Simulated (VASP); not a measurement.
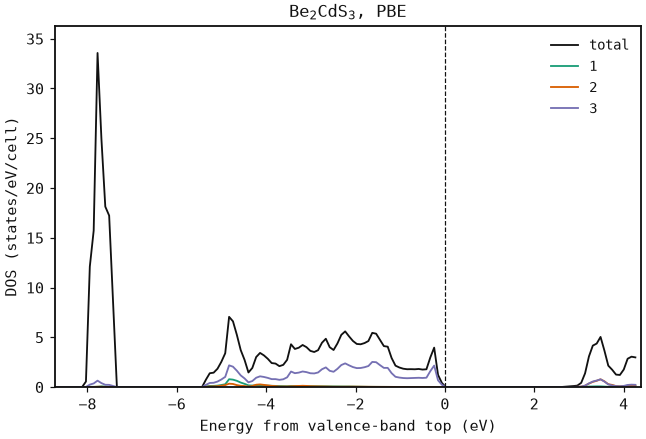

Density of states. Energies are counted from the top of the valence band. The partial curves are projected inside the PAW spheres; the rest of the total lies in parts that aren't drawn and between the spheres.

System: Be$_{2}$CdS$_{3}$, space group I-4m2, 6 atoms in the primitive cell; a = 3.623 Å, c = 16.281 Å (tetragonal axes).

VASP; PBE, VASP PAW PBE potentials, release 64 (Be, Cd, S), no spin polarisation, no spin-orbit coupling, 10×10×10 k mesh in the self-consistent step, 520 eV cutoff, Gaussian smearing of 0.03 eV.

The numbered curves are projections. Which is which? The candidates: Be s, Cd s, S p.

1 is Be s; 2 is Cd s; 3 is S p.

Is there a gap at the Fermi level, and how wide?

There is a gap; over the k points computed it is 2.57 eV.

The density of states was taken on a 15×15×15 mesh with the tetrahedron method. LDA, GGA and most meta-GGA functionals understate gaps. The cell was built by a generator and needn't be a form met in nature.

The VASP run behind this (6 atoms in its input) took 11 min of wall time on 4 MPI ranks of Intel Xeon Platinum 8259CL (Skylake/Cascade Lake). Launch command: `mpirun -np 4 vasp_std > vasp.out`. The host was shared with other jobs.
